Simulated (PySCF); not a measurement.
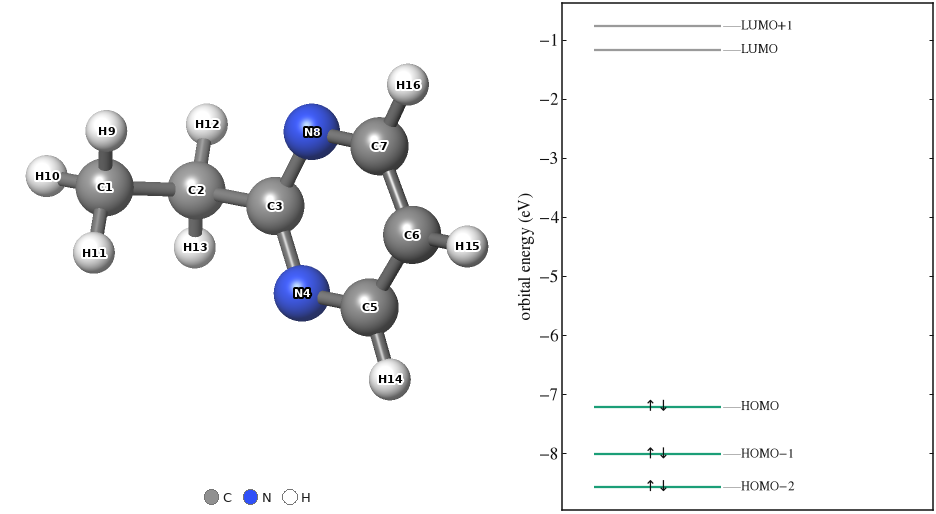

C₆H₈N₂, SMILES CCc1ncccn1. Kohn-Sham orbital energies near the frontier, PBE0/def2-SVPD in PySCF, at a GFN2-xTB geometry (no frequency check), isolated molecule; empty levels in grey, levels within 0.03 eV side by side.

Question: Where do the frontier orbitals lie?

Answer: HOMO at −7.21 eV, LUMO at −1.17 eV, 6.04 eV apart.

Question: List the levels with the atoms that carry most of them (a dash for levels above zero or within 0.03 eV of another, where shares mean little).

Answer:
| orbital | energy (eV) | Löwdin shares |
| --- | --- | --- |
| LUMO+1 | −0.77 | C3 24 %, C6 20 %, N4/N8 11 % each |
| LUMO | −1.17 | C5/C7 22 % each, N8/N4 18 % each |
| HOMO | −7.21 | N4/N8 35 % each, C5/C7 7 % each |
| HOMO−1 | −8.02 | C6 28 %, C3 14 %, C5/C7 12 % each |
| HOMO−2 | −8.57 | N8/N4 27 % each, C3 12 % |

Caveats: the tight-binding geometry is rougher than a DFT one and adds to the error; one conformer of a flexible molecule; empty levels above zero depend strongly on the basis.

The TDDFT PBE0/def2-SVPD run behind this (16 atoms in its input) took 33 s on one thread of Arm Neoverse V1, with a peak memory of 0.91 GiB. The host was shared with other jobs.
